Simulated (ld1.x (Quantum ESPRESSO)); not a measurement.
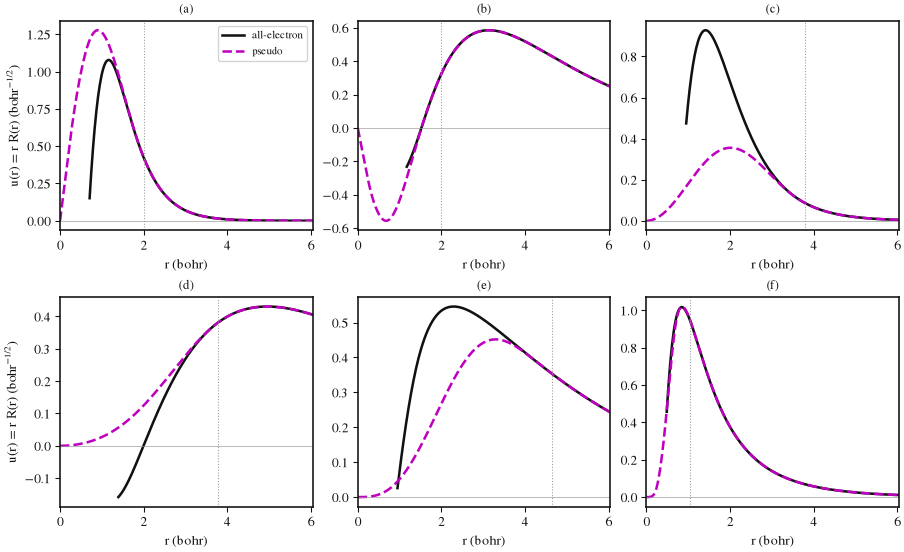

All-electron valence functions (solid) with their pseudo partners (dashed). Dotted lines mark the matching radii. The all-electron curves start outside the innermost oscillations, which aren't drawn.

ld1.x (Quantum ESPRESSO) 7.5, BLYP, scalar-relativistic. The levels are (a) -60.07 eV, (b) -4.37 eV, (c) -25.98 eV, (d) -0.93 eV, (e) -1.10 eV, (f) -6.58 eV.

> Identify the atom and the shell in each panel.

Einsteinium (Es), core [Xe] 4f14 5d10, valence 5f10.5 6s2 6p6 6d0.5 7s2 7p0 (neutral): (a) 6s, (b) 7s, (c) 6p, (d) 7p, (e) 6d, (f) 5f.

> Are the pseudo-waves norm-conserving?

No. It is a PAW set: the norm inside the radius is free, and the augmentation charge carries the difference.

Run time: the run behind this took 1.5 s on one thread (processor not recorded).
